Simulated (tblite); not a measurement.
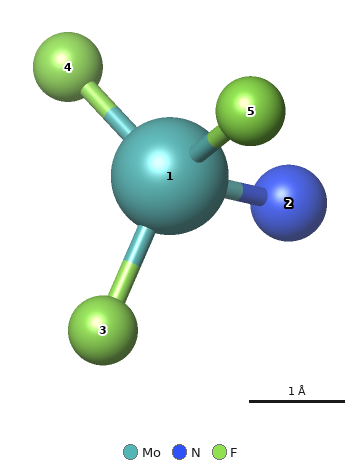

**Figure 1.** The structure as given in the input (ball-and-stick view, seen at a tilt; atoms are numbered from 1 in the order of the input). Sticks mark near contacts.

# Polarizability calculation of MoNF3 (charge +1)

MoNF3, charge +1, multiplicity 2, computed with IPEA1-xTB, R-SCC, ddCPCM solvent (tblite 0.8.0).

The geometry is that of the parent species in another charge or spin state. The geometry comes from this level: GFN2-xTB.

**The input (script.py)**
```python
import json
import numpy as np
from tblite.interface import Calculator
from tblite.library import ffi

symbols = ["Mo", "N", "F", "F", "F"]
numbers = np.array([42, 7, 9, 9, 9])
positions = np.array([  # bohr
    [-0.001871, 0.001663, -0.167619],
    [0.016667, -0.029574, 3.045237],
    [3.281793, 0.017801, -0.975212],
    [-1.654739, 2.853373, -0.923925],
    [-1.641851, -2.843263, -0.978481],
])

def dipole(field):
    calc = Calculator("IPEA1-xTB", numbers, positions, charge=1, uhf=1)
    calc.set("verbosity", 0)
    calc.set("accuracy", 0.01)
    calc.add("ddX-solvation", 4.81, "cpcm")
    calc.add("electric-field", ffi.new("double[3]", list(field)))
    return calc.singlepoint()

F = 0.0005  # field step, atomic units
res = dipole([0.0, 0.0, 0.0])
alpha = np.array([(dipole(F * v).get('dipole') - dipole(-F * v).get('dipole')) / (2 * F) for v in np.eye(3)])
print(f"E = {res.get('energy'):.8f} Eh")
print("polarizability tensor (bohr^3)")
for row in alpha:
    print("".join(f"{v:12.4f}" for v in row))
w = np.linalg.eigvalsh((alpha + alpha.T) / 2)
print("principal values", np.round(w, 3), " isotropic %.3f" % w.mean())
out = {k: np.asarray(res.get(k)).tolist() for k in ("energy", "gradient", "charges", "dipole", "orbital-energies", "orbital-occupations")}
out.update(symbols=symbols, positions=(positions * 0.529177210903).tolist(), alpha=alpha.tolist())
json.dump(out, open("results.json", "w"))
```

Launch command:
```bash
python script.py
```

**What the program printed**
```
E = -21.79941032 Eh
polarizability tensor (bohr^3)
     29.6738      0.0006      0.0539
      0.0006     29.7146     -0.0678
      0.0542     -0.0678     36.6494
principal values [29.673 29.714 36.651]  isotropic 32.013
```

**Summary**

| quantity | value |
| --- | --- |
| outcome | converged |
| total energy | −21.799410 hartree |
| basis functions | 29 |
| largest force | 1.830 eV/Å |
| hardware | 1 thread of Arm Neoverse V1, 24 GiB of memory available, shared host |
| peak memory | 0.069 GiB |

Cost: the tblite run behind this (5 atoms in its input) took 0.5 s of wall time on one thread of Arm Neoverse V1. The machine was shared, so the time is rough.
